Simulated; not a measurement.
# Simulated STM of 2H-CrSeTe on Ti(0001), part 3 of 3

Wanted: filled- and empty-state images of 2H-CrSeTe on Ti(0001).

Plane-wave DFT, PBE-D3(BJ), built-in PAW (the session's first sound run).

So far, work function, upper face (eV): step 2 (relaxation) 5.09; step 3 (band densities for the images) 5.12.

### Step 4. The same run with other settings

Level of this step: plane-wave DFT, PBE-D3(BJ), built-in PAW; Tersoff-Hamann images.

A run with a changed input: it repeats the earlier run that gave the images with kpoints.mp_grid.grid from [12, 12, 1] to [3, 3, 1]; its output block differs too.

File input.yaml:

```yaml
crystal:
  lattice:
    - [5.9755752861, 0.0, 0.0]
    - [-2.9877876431, 5.175, 0.0]
    - [0.0, 0.0, 29.5385783408]
  atoms:
    - { symbol: Ti, position: [0.1666666667, 0.3333333333, 0.2877592788] }
    - { symbol: Ti, position: [0.1666666667, 0.8333333333, 0.2877592788] }
    - { symbol: Ti, position: [0.6666666667, 0.3333333333, 0.2877592788] }
    - { symbol: Ti, position: [0.6666666667, 0.8333333333, 0.2877592788] }
    - { symbol: Ti, position: [0.0, 0.0, 0.3670555798] }
    - { symbol: Ti, position: [0.0, 0.5, 0.3670555798] }
    - { symbol: Ti, position: [0.5, 0.0, 0.3670555798] }
    - { symbol: Ti, position: [0.5, 0.5, 0.3670555798] }
    - { symbol: Ti, position: [0.1582066112, 0.334133617, 0.4439366834] }
    - { symbol: Ti, position: [0.1666666667, 0.8333333333, 0.4443651695] }
    - { symbol: Ti, position: [0.665866383, 0.3240729942, 0.4439366834] }
    - { symbol: Ti, position: [0.6759270058, 0.8417933888, 0.4439366834] }
    - { symbol: Ti, position: [0.0100228781, 0.0046627857, 0.5191506375] }
    - { symbol: Ti, position: [-0.0046627857, 0.5053600923, 0.5191506375] }
    - { symbol: Ti, position: [0.4946399077, -0.0100228781, 0.5191506375] }
    - { symbol: Ti, position: [0.5, 0.5, 0.5136530084] }
    - { symbol: Te, position: [0.5, 0.5, 0.6051549583] }
    - { symbol: Te, position: [0.8333333333, 0.1666666667, 0.5972496639] }
    - { symbol: Te, position: [0.1666666667, 0.8333333333, 0.5986937478] }
    - { symbol: Cr, position: [0.4989303844, 0.8312300089, 0.6627217267] }
    - { symbol: Cr, position: [0.8322996244, 0.5010696156, 0.6627217267] }
    - { symbol: Cr, position: [0.1687699911, 0.1677003756, 0.6627217267] }
    - { symbol: Se, position: [0.5, 0.5, 0.7130308319] }
    - { symbol: Se, position: [0.8333333333, 0.1666666667, 0.7107940109] }
    - { symbol: Se, position: [0.1666666667, 0.8333333333, 0.7113406849] }
kpoints:
  mp_grid: { grid: [3, 3, 1] }
hamiltonian:
  xc: pbe
  dispersion: d3bj
scf:
  occupations: { method: fermi_dirac, width: 0.05 }
  convergence: { dr2_threshold: 1.0e-09 }
  n_extra_bands: 46
efield:
  axis: 3
  dipole_correction: true
  ramp_position: 0.97
  ramp_width: 0.06
output:
  band_densities: [{ e_range: [-0.7, 0] }, { e_range: [0, 0.7] }]
  write_potential: true
  write_density: true
  volumetric_format: npy
```

On the command line:

```bash
$ dft run input.yaml --threads 4 --pin off --max-ram 12288MiB --backend cpu --events-out ev --progress --plain --runs-dir out
```

Numbers of over 12 decimals in the logs are rounded to 6 here.

Log:

```text
[...]
Crystal: 25 atoms, lattice volume = 913.439 Å³
Basis set: ecut = 420 eV, 17763 PW (Γ)
Bands: 211, of which v1, the nominal top of the filled ones, is band 165 counted from 1 (164 counted from 0)
Symmetry: 3 space group operations
[...]
k-points: 3 of 9 (time reversal used)
[...]
SCF iter   1: F=—  HF=-87484.900285 eV  |F-HF|=—  |Δ(HF+E_count)|=         —  Δρ=2.66e-2  dr2=1.31e2  ethr=1.77e-3  p=-0.193 e·Å  D=-3.83e-2 V/Å  ΔV_dip=1.13 eV  dr2_dipole=7.22e1  V_vac-E_F(+/−)=4.96/3.83 eV  ⟨swp⟩=9.7  Hψ=2697  notcnv=0  defer=7
[...]
SCF iter  16: F=-87484.002976 eV  HF=-87484.002976 eV  |F-HF|=8.73e-11  |Δ(HF+E_count)|=   1.12e-9  Δρ=1.08e-7  dr2=2.78e-10  ethr=1.00e-12  p=-0.116 e·Å  D=-2.30e-2 V/Å  ΔV_dip=0.68 eV  dr2_dipole=6.56e-11  V_vac-E_F(+/−)=5.10/4.42 eV  ⟨swp⟩=2.7  Hψ=1138  notcnv=0
[...]
SCF 1 converged in 16 iterations: F = -87484.002976 eV  dr2 = 2.78e-10
[...]
SCF converged after 16 iterations
Free energy (F): -87484.002976 eV
[...]
Internal energy: -87483.666856 eV  (E = F + TS)
E sigma→0 (E₀):  -87483.834916 eV
Entropy (-TS):   -0.336120 eV (-13.445 meV/atom)
Fermi energy:    4.349956 eV
Dipole field:    D = -0.022980 V/Å  (p = -0.116001 e·Å, saw-weighted, corrected)
Work function:   Φ+ = 5.0975 eV   Φ− = 4.4187 eV
[...]
--- Band table (eV) ---
  k-point 0: bands = [... 161 lower, 4.4892, 4.4892, 4.5691, 4.6469, 4.6469, 4.7716, 4.7716, 4.7725, ... 42 higher]
  k-point 1: bands = [... 161 lower, 4.1689, 4.2883, 4.3083, 4.3373, 4.3782, 4.4350, 4.4777, 4.5056, ... 42 higher]
  k-point 2: bands = [... 161 lower, 3.9668, 3.9935, 4.0209, 4.0335, 4.0718, 4.1280, 4.2812, 4.3575, ... 42 higher]
--- Band densities, each state counted as filled ---
  window                                       electrons  max residual (eV)  cut levels
  e_range: [-0.7, 0]                           21.333333             1.8e-6           0
  e_range: [0, 0.7]                            30.888889             7.8e-5           0
```

Run time: 57 s. Hardware: 4 threads of Arm Neoverse V1, shared host; peak memory 2.7 GiB; 3.6 min of CPU time.

```tsv
quantity	this run	earlier run	difference
work function, upper face (eV)	5.098	5.123	-0.025
work function, lower face (eV)	4.419	4.416	0.0030
dipole along the normal (e·Å)	-0.1160	-0.1208	0.0048
decay constant at -0.7 V (Å⁻¹)	1.196	1.193	0.0030
corrugation at -0.7 V, setpoint from 3 Å (Å)	0.4308	0.4053	0.025
decay constant at +0.7 V (Å⁻¹)	1.263	1.268	-0.0055
corrugation at +0.7 V, setpoint from 3 Å (Å)	0.4690	0.4720	-0.0030
```

What moves beyond 0.01 in its unit (for the dipole 0.5 % and 5e-5 e·Å, for corrugations under 0.1 Å a tenth of their size): dipole along the normal (+0.00478 e·Å), corrugation at -0.7 V, setpoint from 3 Å (+0.0255 Å) and work function, upper face (-0.025 eV).

The change shows in the results, which are not taken further.

### Step 5. Varying the input

Another changed input: it repeats the earlier run that gave the images with crystal.symmetry to detect: false and kpoints.mp_grid.shift to [0.5, 0.5, 0.0]; its output block differs too.

input.yaml, as its differences from that of step 4:

```diff
@@ -31,4 +31,5 @@
     - { symbol: Se, position: [0.1666666667, 0.8333333333, 0.7113406849] }
+  symmetry: { detect: false }
 kpoints:
-  mp_grid: { grid: [3, 3, 1] }
+  mp_grid: { grid: [12, 12, 1], shift: [0.5, 0.5, 0.0] }
 hamiltonian:
```

Log:

```text
[...]
Crystal: 25 atoms, lattice volume = 913.439 Å³
Basis set: ecut = 420 eV, 17763 PW (Γ)
Bands: 211, of which v1, the nominal top of the filled ones, is band 165 counted from 1 (164 counted from 0)
Symmetry: 1 space group operations
k-points: 72 of 144 (time reversal used)
[...]
SCF iter   1: F=—  HF=-87484.978413 eV  |F-HF|=—  |Δ(HF+E_count)|=         —  Δρ=2.71e-2  dr2=1.38e2  ethr=1.77e-3  p=-0.193 e·Å  D=-3.83e-2 V/Å  ΔV_dip=1.13 eV  dr2_dipole=7.63e1  V_vac-E_F(+/−)=4.96/3.83 eV  ⟨swp⟩=8.7  Hψ=63149  notcnv=0  defer=18
[...]
SCF iter  15: F=-87484.098666 eV  HF=-87484.098666 eV  |F-HF|=1.75e-10  |Δ(HF+E_count)|=  1.46e-10  Δρ=1.01e-7  dr2=2.29e-10  ethr=1.00e-12  p=-0.121 e·Å  D=-2.39e-2 V/Å  ΔV_dip=0.71 eV  dr2_dipole=9.46e-11  V_vac-E_F(+/−)=5.12/4.42 eV  ⟨swp⟩=12.7  Hψ=41010  notcnv=0
[...]
SCF 1 converged in 15 iterations: F = -87484.098666 eV  dr2 = 2.29e-10
[...]
WARN: The input density's exchange-correlation potential varies sharply where the density is thin. Do not read a vacuum level from v_tot or v_xc, or from such a field of the output density. On a cell that repeats whose density bears no net charge and no dipole along the vacuum's axis use v_es (v_loc + v_h of the components); under efield.dipole_correction with no amplitude use v_es + v_field, which holds any external [...]
SCF converged after 15 iterations
Free energy (F): -87484.098666 eV
[...]
Internal energy: -87483.797762 eV  (E = F + TS)
E sigma→0 (E₀):  -87483.948214 eV
Entropy (-TS):   -0.300905 eV (-12.036 meV/atom)
Fermi energy:    4.336361 eV
Dipole field:    D = -0.023912 V/Å  (p = -0.120709 e·Å, saw-weighted, corrected)
Work function:   Φ+ = 5.1226 eV   Φ− = 4.4163 eV
[...]
--- Band table (eV; the first three rows and the last of 72) ---
  k-point 0: bands = [... 161 lower, 4.5098, 4.5122, 4.5563, 4.6255, 4.6295, 4.7182, 4.7486, 4.7659, ... 42 higher]
  k-point 1: bands = [... 161 lower, 4.5133, 4.5322, 4.5366, 4.5697, 4.5930, 4.6032, 4.6884, 4.7024, ... 42 higher]
  k-point 2: bands = [... 161 lower, 4.3870, 4.4376, 4.4496, 4.4678, 4.5121, 4.5636, 4.6059, 4.6458, ... 42 higher]
  k-point 71: bands = [... 161 lower, 4.0533, 4.0842, 4.1435, 4.1856, 4.2791, 4.2937, 4.3581, 4.3736, ... 42 higher]
--- Band densities, each state counted as filled ---
  window                                       electrons  max residual (eV)  cut levels
  e_range: [-0.7, 0]                           22.388889             3.6e-6           1
  e_range: [0, 0.7]                            29.555556             4.5e-4           1
```

Wall time 19 min (4 threads); peak memory 9.6 GiB.

This step gave:

* energy at zero smearing: -87483.9482 eV
* dipole along the normal: -0.1207 e·Å
* decay constant at -0.7 V: 1.194 Å⁻¹
* decay constant at +0.7 V: 1.270 Å⁻¹
* step between the vacuum levels: 0.7063 eV

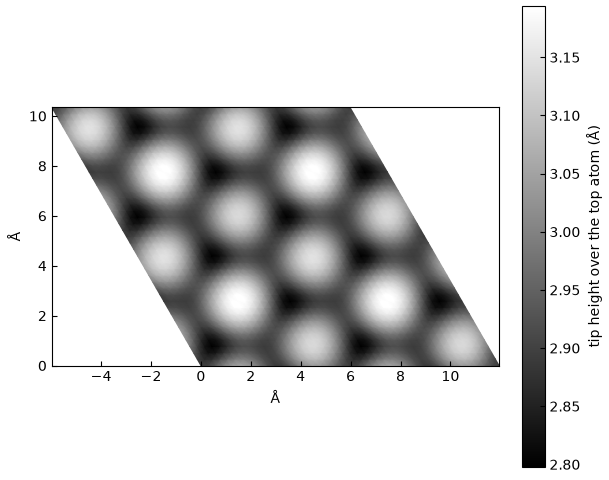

Tip height over the top atom over a1 and a2. Constant current at the density 9.831e-05 e/Å^3, sample bias -0.7 V. The cell is repeated, with its origin at the lower left corner.

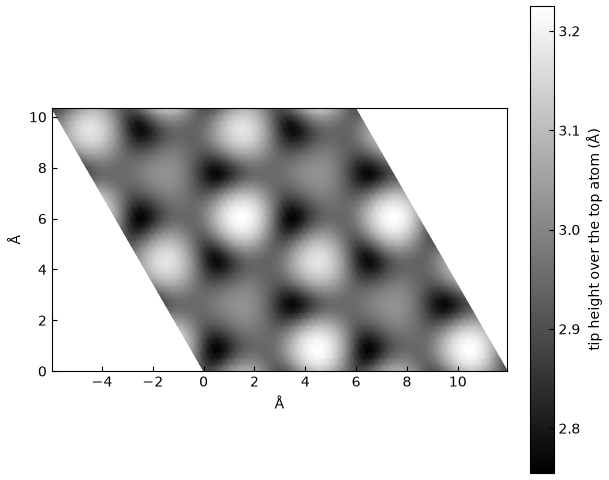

Tip height over the top atom over a1 and a2. Constant current at the density 1.469e-05 e/Å^3, sample bias +0.7 V. The cell is repeated, with its origin at the lower left corner.

```tsv
quantity	this run	earlier run	difference
work function, upper face (eV)	5.123	5.123	8.1e-5
work function, lower face (eV)	4.416	4.416	5.2e-4
dipole along the normal (e·Å)	-0.1207	-0.1208	7.6e-5
decay constant at -0.7 V (Å⁻¹)	1.194	1.193	7.7e-4
corrugation at -0.7 V, setpoint from 3 Å (Å)	0.4084	0.4053	0.0031
decay constant at +0.7 V (Å⁻¹)	1.270	1.268	0.0018
corrugation at +0.7 V, setpoint from 3 Å (Å)	0.4744	0.4720	0.0024
```

Nothing in the table moves by 0.01 in its unit (for the dipole 0.5 % and 5e-5 e·Å).

### Step 6. Summary of results

* work function: 5.12 eV
* filled states, sample bias -0.2 V, setpoint the mean density at 3 Å: corrugation 0.29 Å, highest over Se
* filled states, sample bias -0.2 V, setpoint the mean density at 4.5 Å: corrugation 0.076 Å, highest over Se
* filled states, sample bias -0.7 V, setpoint the mean density at 3 Å: corrugation 0.41 Å, highest over Se
* filled states, sample bias -0.7 V, setpoint the mean density at 4.5 Å: corrugation 0.11 Å, highest over Se
* filled states, sample bias -1.5 V, setpoint the mean density at 3 Å: corrugation 0.48 Å, highest over Se
* filled states, sample bias -1.5 V, setpoint the mean density at 4.5 Å: corrugation 0.14 Å, highest over Se
* empty states, sample bias +0.2 V, setpoint the mean density at 3 Å: corrugation 0.42 Å, highest over Se
* empty states, sample bias +0.2 V, setpoint the mean density at 4.5 Å: corrugation 0.15 Å, highest over Se
* empty states, sample bias +0.7 V, setpoint the mean density at 3 Å: corrugation 0.47 Å, highest over Se
* empty states, sample bias +0.7 V, setpoint the mean density at 4.5 Å: corrugation 0.20 Å, highest over Se
* empty states, sample bias +1.5 V, setpoint the mean density at 3 Å: corrugation 0.18 Å, highest over Se
* empty states, sample bias +1.5 V, setpoint the mean density at 4.5 Å: corrugation 0.058 Å, highest over Se

The bright spots lie over Se in the filled states and over Se in the empty states, with corrugations from 0.058 to 0.48 Å. Between 3 and 5 Å the density falls as exp(−2κz) with κ from 1.10 to 1.27 Å⁻¹, so the current drops by a factor of 9.0 to 13 per ångström. The Tersoff-Hamann model takes an s-wave tip and leaves out forces between tip and sample. The metal is strained in the plane to fit the layer, and one registry was run. The main runs have no spin polarisation; a magnetic state could lie lower and would change these results. Spin-orbit coupling is left out, which matters for the bands of elements this heavy.

[Logs are printed without paths, hosts, clocks, repeated set-up lines and the standing remarks that a program may print on its own settings, such as how far it seeks lower states.]

[Hosts, paths, dates, database ids (printed as entryN), source tags and the programs' standing remarks are cut or masked in the printed files.]
